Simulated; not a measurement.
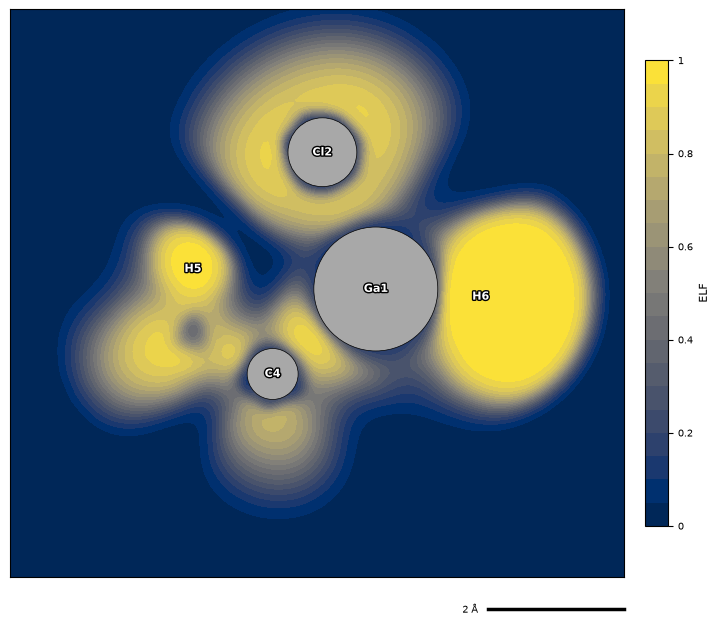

Figure. CH₄ClGaO. ELF on the plane of atoms Cl2, Ga1 and C4. Grey discs cover the atomic cores.

The product side of a reaction path; geometry: PBE0-D4/def2-TZVP.

All numbers below come from an electronic-structure code, RKS PBE0-D4/def2-TZVPP.

```xyz
8

Ga   -0.4487   -0.4299    1.0515
Cl    0.9363   -2.0986    0.9460
O     0.6461    0.1203   -1.5203
C    -0.1416    0.7259   -0.5223
H     1.1776   -0.5798   -1.1266
H    -1.3731   -0.4033    2.3030
H    -1.1075    0.9992   -0.9607
H     0.3107    1.6664   -0.1705
```

Describe what can be read from this map.

The plane passes through Ga, Cl, C and H nuclei. C–Ga (1.98 Å): the ELF peaks at about 0.95 in the valence shell of C, 0.7 Å from its nucleus, and is about 0.60 at the midpoint. Ga–Cl (2.17 Å): the ELF peaks at about 0.85 in the valence shell of Cl, 0.8 Å from its nucleus, and is about 0.60 at the midpoint. Ga–H (1.56 Å): the ELF climbs to about 1 towards the hydrogen. The ELF also peaks beside O3 and Cl2, away from the bonds: lone-pair regions.

Timing: a run of the PBE0-D4/def2-TZVPP calculation behind this (8 atoms in its input) took 2.7 s on 4 threads of Arm Neoverse V1. Command: `dft run in.yaml --threads 4 --pin off --events-out ev --progress --plain --max-ram 9574MiB`. The host was shared with other jobs. The program was a development build.
